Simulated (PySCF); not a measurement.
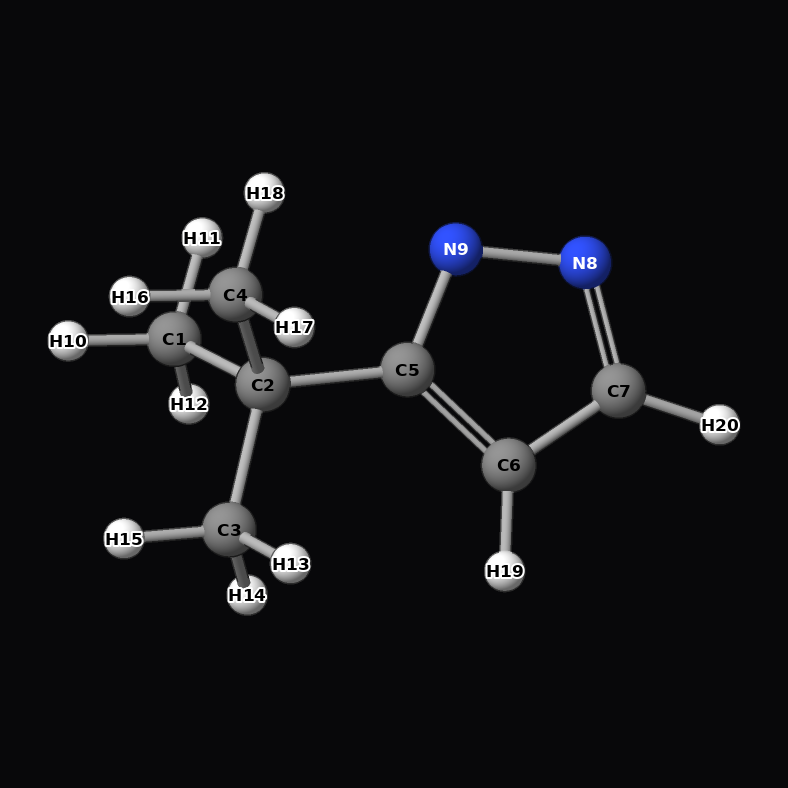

The questions are on IAO charges. The species has charge −1 and is a spin singlet. The computed structure is the end point of a GFN2-xTB optimisation. No frequency run is at hand to confirm it as a minimum. Method: PBE0/pcSseg-1, gas phase (PySCF 2.14.0).

Give the IAO charges atom by atom.

| atom | value (e) |
| --- | --- |
| C1 | −0.41 |
| C2 | 0.06 |
| C3 | −0.41 |
| C4 | −0.41 |
| C5 | 0.00 |
| C6 | −0.35 |
| C7 | −0.15 |
| N8 | −0.31 |
| N9 | −0.33 |
| H10 | 0.10 |
| H11 | 0.15 |
| H12 | 0.13 |
| H13 | 0.13 |
| H14 | 0.13 |
| H15 | 0.11 |
| H16 | 0.10 |
| H17 | 0.13 |
| H18 | 0.15 |
| H19 | 0.11 |
| H20 | 0.10 |

The PBE0/pcSseg-1 NMR shielding run behind this (20 atoms in its input) took 40 s (wall time) on one thread (processor not recorded).
